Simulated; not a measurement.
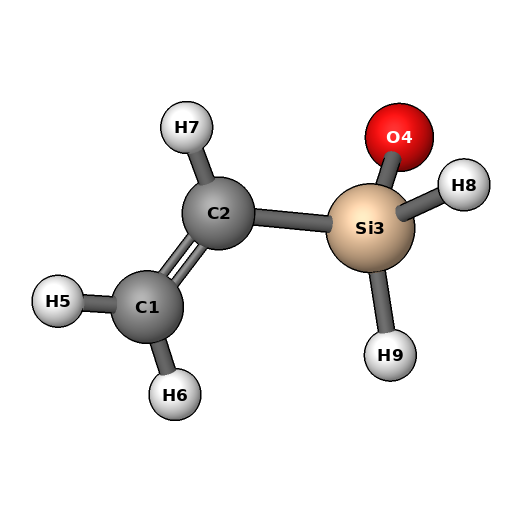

The questions are on Mulliken charges. The species is neutral and a spin doublet. Computed geometry: PBE0-D4/def2-TZVP optimisation. Method: UKS PBE0-D4/def2-TZVP.

Give the Mulliken charges atom by atom.

```csv
atom,value (e)
C1,−0.23
C2,−0.25
Si3,0.43
O4,−0.30
H5,0.14
H6,0.14
H7,0.13
H8,−0.01
H9,−0.04
```

Mulliken values depend strongly on the basis set and can even reverse the polarity of a bond.

The PBE0-D4/def2-TZVP vibrational analysis behind this (9 atoms in its input) took 92 s of wall time on 4 threads of Arm Neoverse V1. The host was shared with other jobs. The program was a development build.
